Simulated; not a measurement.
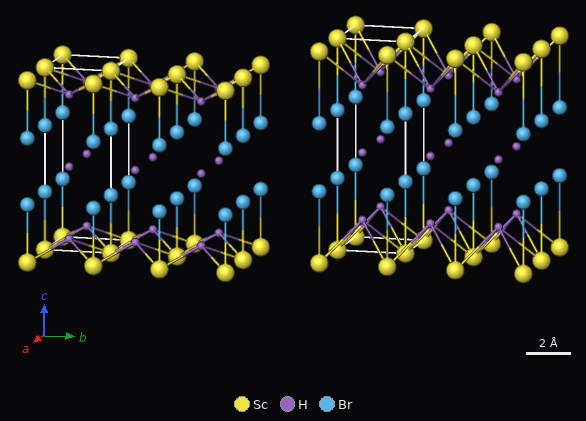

Two geometries of crystalline ScH$_{3}$Br$_{2}$ (a generated structure, set up in P4/mmm) (coarse preliminary run), drawn at one scale. One is the start of a relaxation, the other its converged end. The picture is a ball-and-stick view of the cell of the calculation, repeated 2 × 3 × 1 with one cell outlined, seen slightly off an axis.

Theory: DFT PBE, scalar-relativistic, plane waves, PAW. Settings: plane-wave cutoff 420 eV; k-point mesh 6 × 6 × 2; occupations gaussian; smearing width 0.1 eV; no spin polarisation; cell and atoms relaxed; force threshold 0.04 eV/Å; at most 70 steps.

Which geometry has the lower energy?

Answer. The left one is the relaxed one. After 5 accepted moves (7 points after the start) the energy has fallen by 2.664 eV per cell of the calculation. The largest force component goes from 1.6 to 0.01 eV/Å. Pressure: −7.71 GPa at the start and −0.14 GPa at the end. The line search rejected the trial step at point 5 of the run, counted from 0. At 1 point the geometry stayed and the basis and grid were re-selected for the new cell (energy shift of 4.6 meV per cell of the calculation at most each time). The largest moves relative to the cell, 0.67 Å, are those of H atoms. By element the largest moves are H 0.67 Å, Br 0.18 Å. Sc stays in place. The volume changes by −18.9 %, with a = b 3.229 → 3.135 Å (−2.9 %), c 9.897 → 8.514 Å (−14.0 %). Near-neighbour distances that change, for instance: Br–Sc 3.358 → 2.706 Å, H–Sc 2.907 → 2.385 Å, Sc–Sc 3.229 → 3.135 Å. The space group stays P4/mmm (No. 123). The run took 17 s on 1 thread of AMD EPYC 7B13 (Zen 3) (shared host), peak memory 0.44 GiB.
